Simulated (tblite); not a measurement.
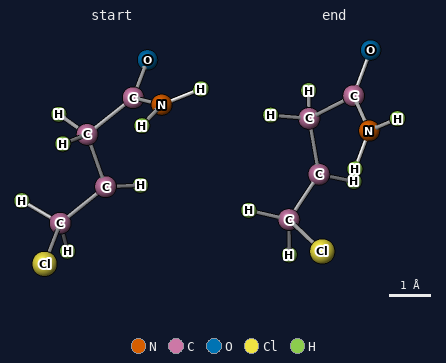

The structure of C₄H₇ClNO (multiplicity 2) before (left) and after (right) a relaxation, at one scale.

A ball-and-stick model, seen from a free direction.

Method: tblite, GFN2-xTB geometry optimisation, gas phase. 

Describe what moved and what it gained.

Answer. After 157 geometry steps the energy has fallen by 95.2 kJ/mol. The Cl atom moves most after the best rigid fit: 1.52 Å. By element the largest moves are Cl 1.52 Å, H 1.45 Å, N 0.77 Å, O 0.76 Å, C 0.66 Å. Some distances before and after: C–Cl 1.788 → 1.969 Å, C–N 1.429 → 1.337 Å, C–C 1.485 → 1.420 Å, C–C 1.494 → 1.558 Å. Bond angles that change, for instance: C–C–C 113.4° → 123.3°, Cl–C–H 106.6° → 99.3°, N–C–C 120.2° → 113.8°. Among other motions, groups turn about C–C by about 40°, C–N by about 25°. The run took 1.6 s on 1 thread of Intel(R) Xeon(R) Platinum 8259CL CPU @ 2.50GHz (shared host).
